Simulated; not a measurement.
# Infrared lines of AlN

AlN in the orthorhombic space group Cmme; a = 5.137 Å, b = 10.447 Å and c = 3.513 Å. Zone-centre modes computed with LDA by linear response (a plane-wave cutoff of 420 eV and 6 × 6 × 8 k-points), at the computed lattice constants. Each line is drawn with a width of 6 cm⁻¹, chosen for the plot; the lines are those of transverse modes, and the longitudinal ones of polar modes lie higher.

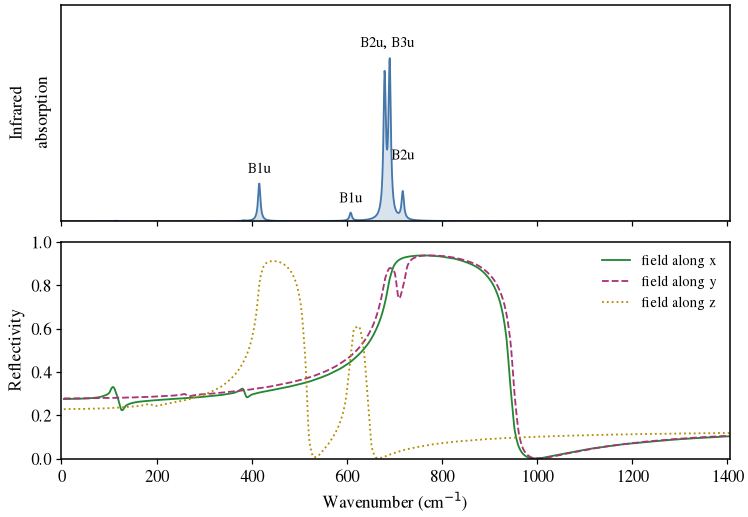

Of the 24 modes at the zone centre three are acoustic. The other 21 lie at 21 frequencies. In the infrared spectrum the B3u mode at 690.0 cm⁻¹ is the strongest. With the field along x more than 80 % of the light is reflected from about 690 to 910 cm⁻¹: the reststrahlen band. The reflectivity treats each mode as an oscillator whose damping is assumed to be 2 % of its frequency.

This is a hypothetical crystal: its structure was drawn up for calculations, not measured.

Cost of the run (DFPT phonons, LDA, AlN, 8 atoms, k-mesh 6×6×8, cutoff 420 eV): 2.1 min of wall time on 4 threads of Arm Neoverse V1, shared host.
